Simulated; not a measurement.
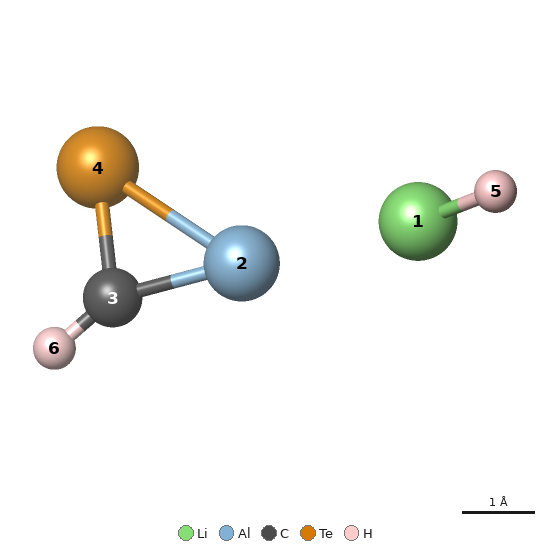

Atoms carry their numbers in the input. The geometry was computed by an optimisation with PBE0-D4/def2-TZVP. No frequency run is at hand to confirm it as a minimum.

Estimate the angles C3–Al2–Te4, Al2–C3–Te4, Al2–C3–H6, Te4–C3–H6, Al2–Te4–C3.

```csv
angle,degrees
C3–Al2–Te4,45.7
Al2–C3–Te4,89.2
Al2–C3–H6,151.6
Te4–C3–H6,119.2
Al2–Te4–C3,45.1
```

Cost: the PBE0-D4/def2-TZVP run behind this (6 atoms in its input) took 96 s of wall time on 2 threads of Arm Neoverse N1. The host was shared with other jobs. The program was a development build.
